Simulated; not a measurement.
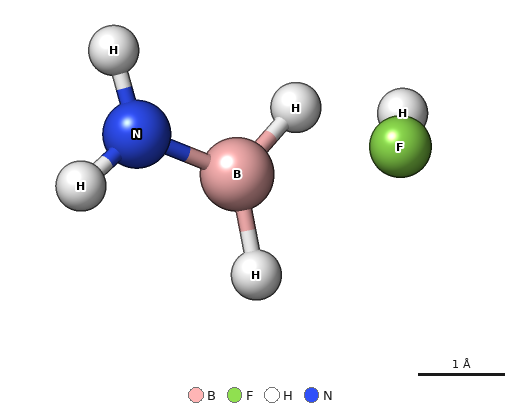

This is the input geometry for a relaxation of BNH5F. A ball-and-stick model, seen at a tilt.

The run prepares an end point of a later path (reaction) calculation, from a guessed geometry.

Theory: RKS PBE/def2-mTZVP.

The input:
```yaml
crystal:
  periodic: [false, false, false]
  atoms:
    - { symbol: B, position_ang: [-0.083494, 0.383091, -0.383462] }
    - { symbol: F, position_ang: [-0.127796, 0.182627, 2.139337] }
    - { symbol: H, position_ang: [0.80504, -0.419782, -0.423901] }
    - { symbol: "N", position_ang: [-1.339869, 0.047894, -0.882519] }
    - { symbol: H, position_ang: [-1.570411, -0.884344, -1.217632] }
    - { symbol: H, position_ang: [-2.135087, 0.682853, -0.902866] }
    - { symbol: H, position_ang: [0.109408, 1.520215, -0.052494] }
    - { symbol: H, position_ang: [0.09451, 0.993745, 1.727736] }
basis:
  gaussian: { orbitals: def2-mTZVP }
hamiltonian:
  xc: pbe
relax:
  f_tol: 0.03
  max_steps: 50
output:
  orbitals: {}
```

Run as
```bash
dft run input.yaml --threads 1 --pin off --max-ram 2048MiB --backend cpu --events-out ev --progress --plain --runs-dir out
```

Where does the relaxation end?

Answer. The energy falls by 3.28 kcal/mol in 9 accepted moves (12 points after the start). Largest force component: 0.51 eV/Å at the start, 0.021 eV/Å at the end. The line search rejected the trial steps at points 2, 7, 9 of the run. The atom that moves furthest after the best rigid fit is F2 (0.83 Å). By element the largest moves are F 0.83 Å, H 0.42 Å, B 0.19 Å, N 0.11 Å. Among the contacts that change: B1–H7 1.200 → 1.214 Å, F2–H8 0.936 → 0.949 Å, B1–N4 1.393 → 1.388 Å. Cost: 18 s on 1 thread of Arm Neoverse V2, with other jobs on the host, peak memory 0.13 GiB.

History of the run:

| step | E − E(0), kcal/mol | largest force component, eV/Å | note |
| --- | --- | --- | --- |
| 0 | 0.00 | 0.5134 |  |
| 1 | -1.32 | 0.8590 |  |
| 2 | -1.06 | 1.6716 | rejected |
| 3 | -2.02 | 0.3626 |  |
| 4 | -2.42 | 0.2289 |  |
| 5 | -2.56 | 0.8733 |  |
| 6 | -3.12 | 0.2412 |  |
| 7 | -2.88 | 0.4650 | rejected |
| 8 | -3.22 | 0.3282 |  |
| 9 | -3.16 | 0.4026 | rejected |
| 10 | -3.26 | 0.0486 |  |
| 11 | -3.27 | 0.0272 |  |
| 12 | -3.28 | 0.0213 |  |

The structure at the end:

```xyz
8

B    -0.0671    0.2536   -0.5223
F    -0.0579    0.7649    2.7252
H     0.8429   -0.4574   -0.8390
N    -1.3521    0.0150   -0.9901
H    -1.5846   -0.7601   -1.6083
H    -2.1606    0.5840   -0.7480
H     0.1041    1.2160    0.1979
H     0.0274    0.8903    1.7888
```

The end point in the same view:

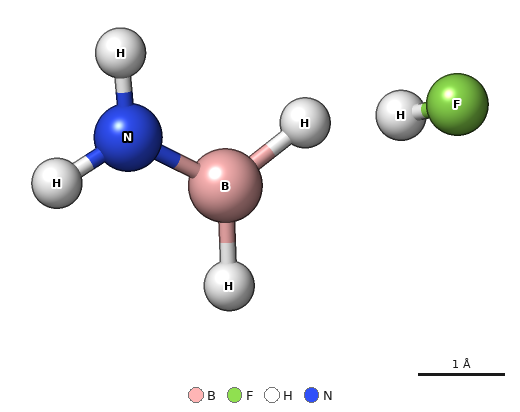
